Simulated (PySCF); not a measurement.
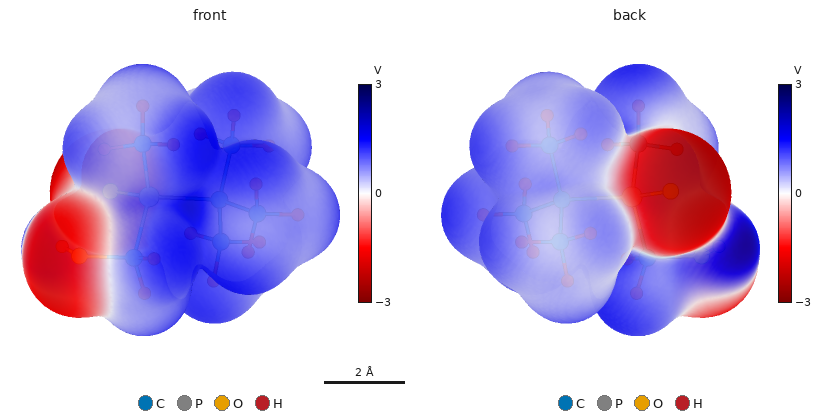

Figure. C6H15O2P. The electrostatic potential painted on the density surface at 0.004 e/bohr³, seen from the front and from behind; red is negative and blue positive.

Geometry: GFN2-xTB.

Theory: PBE0/pcSseg-1, SCF density, gas phase, non-relativistic in PySCF.

Input

```
{"job": {"kind": "nmr", "xc": "PBE0", "basis": "pcSseg-1"}, "charge": 0, "multiplicity": 1}
C     -1.669037    -1.237271    -0.528845
C     -0.972854     0.093687    -0.266827
C     -1.679523     0.843578     0.857418
C     -0.910111     0.931101    -1.536499
P      0.726187    -0.329193     0.382137
C      1.592188     1.220176     0.836706
O      0.709861    -1.296906     1.491081
C      1.758696    -1.009913    -1.010232
O      2.944218    -1.459601    -0.418552
H     -1.193332    -1.767603    -1.352480
H     -1.615592    -1.862321     0.360571
H     -2.716407    -1.079396    -0.782008
H     -2.739683     0.958835     0.636255
H     -1.579711     0.286010     1.787625
H     -1.248717     1.833399     0.996999
H     -0.392184     0.395661    -2.329552
H     -1.920071     1.153366    -1.878625
H     -0.397837     1.874374    -1.361584
H      2.636373     0.949536     0.991092
H      1.181886     1.577485     1.778619
H      1.523886     1.987507     0.073369
H      2.026909    -0.248471    -1.742998
H      1.227399    -1.830901    -1.514352
H      2.695722    -1.963375     0.371702
```

Run with:

```sh
OMP_NUM_THREADS=1 python probes_run.py task.json out
```

> Where is the surface potential most negative and most positive?

The most negative region (about −2.4 V) lies over O7, the most positive (about +1.9 V) over H24. O7 is a likely acceptor of a hydrogen bond.

Run time: the PBE0/pcSseg-1 NMR shielding run behind this (24 atoms in its input) took 46 s on one thread of Intel Xeon 6975P-C, with a peak memory of 1.1 GiB. The host was shared, so the time is rough.
